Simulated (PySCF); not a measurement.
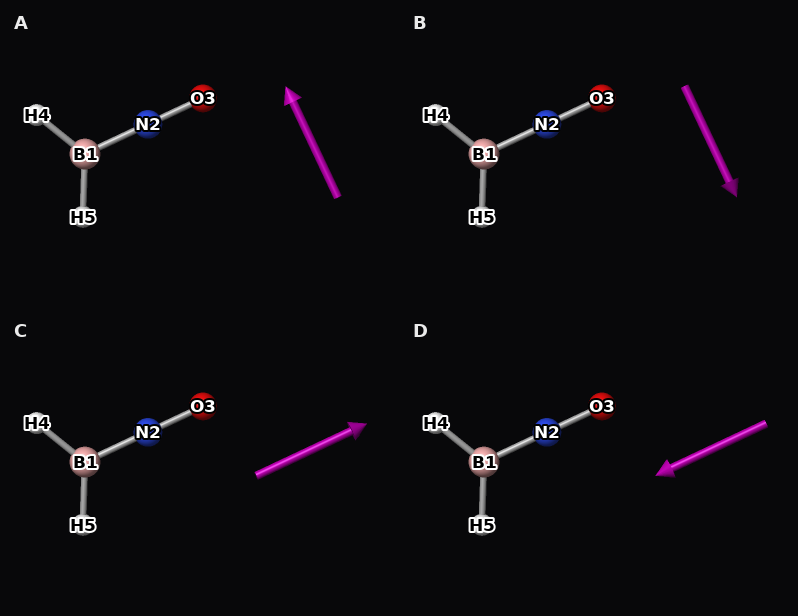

The same molecule four times, each with an arrow. The computed structure is the end point of a PBE0-D3(BJ)/def2-SVP optimisation. No frequency run is at hand to confirm it as a minimum. Properties computed with CAM-B3LYP/def2-SVPD, gas phase (PySCF 2.14.0).

**Which arrow points along the dipole moment, from the negative to the positive end?**

D. The dipole moment is 0.62 D; it points from the side of O3 to the side of H4, H5 (the outermost atoms at the two ends).

Cost: the TDDFT CAM-B3LYP/def2-SVPD run behind this (5 atoms in its input) took 7.2 s (wall time) on one thread of Arm Neoverse V1, with a peak memory of 0.35 GiB. The host was shared with other jobs.
